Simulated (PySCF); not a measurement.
# C$_{2}$H$_{6}$O$_{2}$Si: NMR shielding calculation

C$_{2}$H$_{6}$O$_{2}$Si, computed with GIAO PBE0/pcSseg-1 NMR shielding, non-relativistic, gas phase (PySCF 2.14.0).

The geometry comes from this level: PBE0-D3(BJ)/def2-SVP. Figures and captions count atoms from 1; the log counts them from 0 in places.

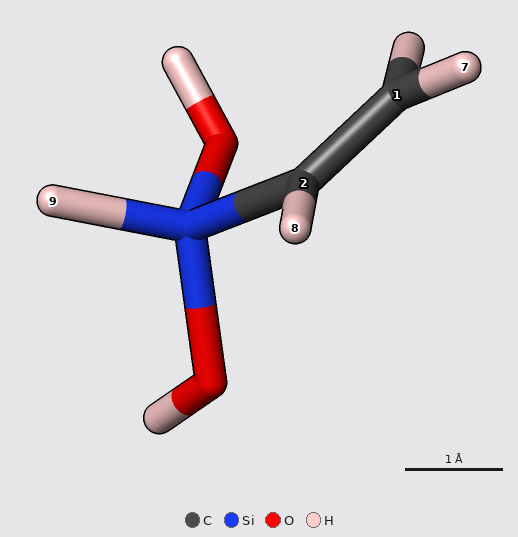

Fig. 1: The input geometry (stick view, seen at a tilt; atoms are numbered from 1 in the order of the input).

### Input file
```
{"job": {"kind": "nmr", "xc": "PBE0", "basis": "pcSseg-1"}, "charge": 0, "multiplicity": 1}
C      1.593921     0.935429    -0.151929
C      1.070271    -0.294323    -0.088504
Si    -0.756227    -0.549610     0.105136
O     -1.546850     0.915887     0.189220
O     -1.286012    -1.354240    -1.241594
H      0.954538     1.824093    -0.099878
H      2.669530     1.111980    -0.265371
H      1.743834    -1.159112    -0.147819
H     -1.067125    -1.328919     1.346754
H     -1.664257     1.290178     1.066377
H     -2.230479    -1.529266    -1.287453
```

The first line tells a small driver script what to run in PySCF; the rest is the geometry in Å.

Run on 1 CPU thread, shared host.

### The program's output
```
coarse grid: 9688 points
cycle   1  E = -519.1981579254  dE =  4.936e-01  |g| = 9.683e-01  |ddm| = 2.935e+00
cycle   2  E = -518.9886216909  dE =  2.095e-01  |g| = 1.439e+00  |ddm| = 1.746e+00
cycle   3  E = -519.3661892284  dE = -3.776e-01  |g| = 8.741e-02  |ddm| = 1.202e+00
cycle   4  E = -519.3676102397  dE = -1.421e-03  |g| = 3.815e-02  |ddm| = 9.588e-02
cycle   5  E = -519.3679741778  dE = -3.639e-04  |g| = 8.629e-03  |ddm| = 3.495e-02
cycle   6  E = -519.3679872339  dE = -1.306e-05  |g| = 4.576e-03  |ddm| = 8.434e-03
cycle   7  E = -519.3679926838  dE = -5.450e-06  |g| = 5.461e-04  |ddm| = 3.680e-03
final grid: 88992 points
cycle   8  E = -519.4163981588  dE = -1.613e-05  |g| = 8.249e-03  |ddm| = 1.669e-02
cycle   9  E = -519.4163866657  dE =  1.149e-05  |g| = 1.139e-02  |ddm| = 1.323e-02
cycle  10  E = -519.4164118946  dE = -2.523e-05  |g| = 8.507e-04  |ddm| = 7.797e-03
cycle  11  E = -519.4164120470  dE = -1.524e-07  |g| = 1.250e-04  |ddm| = 7.074e-04
cycle  12  E = -519.4164120505  dE = -3.518e-09  |g| = 4.131e-05  |ddm| = 1.247e-04
cycle  13  E = -519.4164120507  dE = -2.321e-10  |g| = 2.364e-05  |ddm| = 4.035e-05
```

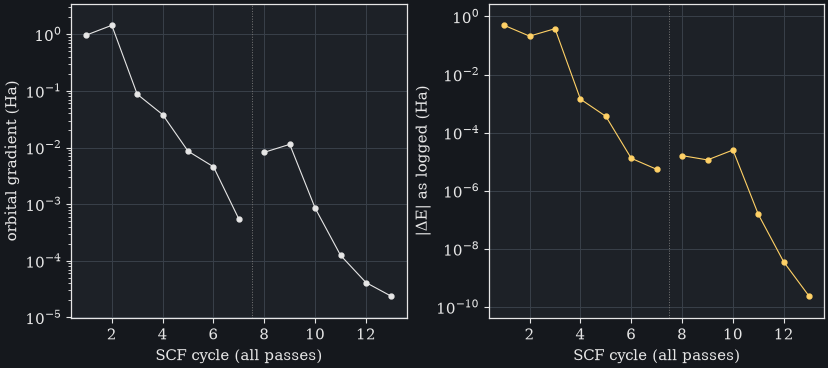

Fig. 2: Convergence of the self-consistent field: orbital gradient and size of the energy change against the SCF cycle. The dotted line marks the change from a coarse to the final integration grid. The first 7 cycles use a coarse grid, the final grid takes over at cycle 8, and the field converges after 13 cycles in all.

```
converged SCF energy = -519.4164120507

GIAO shielding tensors (ppm)
atom      isotropic    diamagn.    paramagn.     s11        s22        s33       span
  0 C       38.335     254.685    -216.350    -91.942     38.103    168.843    260.785
  1 C       42.358     262.834    -220.477    -79.251     35.468    170.856    250.107
  2 Si     377.927     879.341    -501.414    343.701    387.913    402.166     58.465
  3 O      290.201     390.406    -100.205    251.551    295.061    323.992     72.441
  4 O      278.149     387.147    -108.998    244.919    290.633    298.895     53.975
  5 H       24.884      31.730      -6.846     21.318     23.769     29.565      8.247
  6 H       24.861      28.888      -4.027     21.986     24.460     28.138      6.151
  7 H       24.937      30.893      -5.956     22.944     24.774     27.094      4.150
  8 H       26.117      29.257      -3.140     23.048     23.840     31.464      8.416
  9 H       30.263      31.799      -1.536     22.844     24.429     43.516     20.672
 10 H       29.423      29.410       0.013     21.727     24.378     42.164     20.437
```

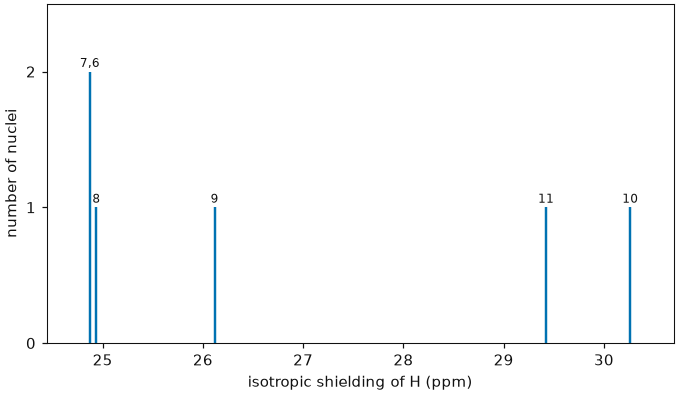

Fig. 3: Isotropic shieldings of the hydrogen nuclei in this fixed geometry, labelled by atom number; shielding grows to the right, so chemical shift grows to the left. The least shielded is H7 (24.9 ppm), the most shielded H10 (30.3 ppm).

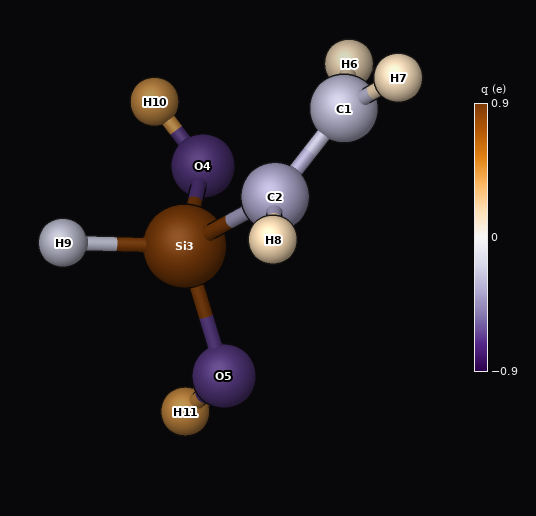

Fig. 4: ESP-fitted charges, as the colour of each atom (ball-and-stick view, seen at a tilt; atoms are numbered from 1 in the order of the input). By element: C −0.35 to −0.27, Si +0.86, O −0.66 and H −0.20 to +0.41 e.

### Results in brief

```csv
quantity,value
outcome,converged
total energy,−519.416412 hartree
HOMO,−8.02 eV
LUMO,−0.46 eV
dipole moment,1.89 D
"isotropic shielding, C",38.3 to 42.4 ppm
"isotropic shielding, Si",377.9 ppm
"isotropic shielding, O",278.1 to 290.2 ppm
"isotropic shielding, H",24.9 to 30.3 ppm
wall time,13 s
peak memory,0.61 GiB
```
